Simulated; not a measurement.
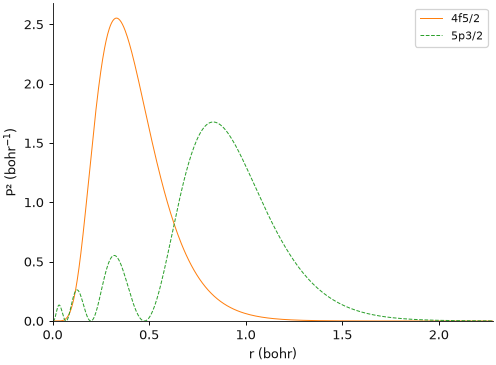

System: Po¹⁴⁺ (Z = 84, 70 electrons), configuration [Kr] 4d10 4f14 5s2 5p5 5d3 (5p1/2: 2, 5p3/2: 3, 5d3/2: 3). The calculation used the in-house radial solver at this level: Dirac Kohn-Sham, BLYP, spin-unpolarised, spherical densities, finite nucleus.

The plot shows the radial probability densities P² (large components) of 4f5/2 and 5p3/2.

Read the plot.

Answer. 4f5/2: outer maximum at 0.331 bohr, ⟨r⟩ = 0.420 bohr, 0 nodes, eigenvalue −440.9 eV; 5p3/2: outer maximum at 0.832 bohr, ⟨r⟩ = 0.878 bohr, 3 nodes, eigenvalue −343.4 eV.

Time and hardware: the run behind this needed 0.12 s on one thread (processor not recorded).
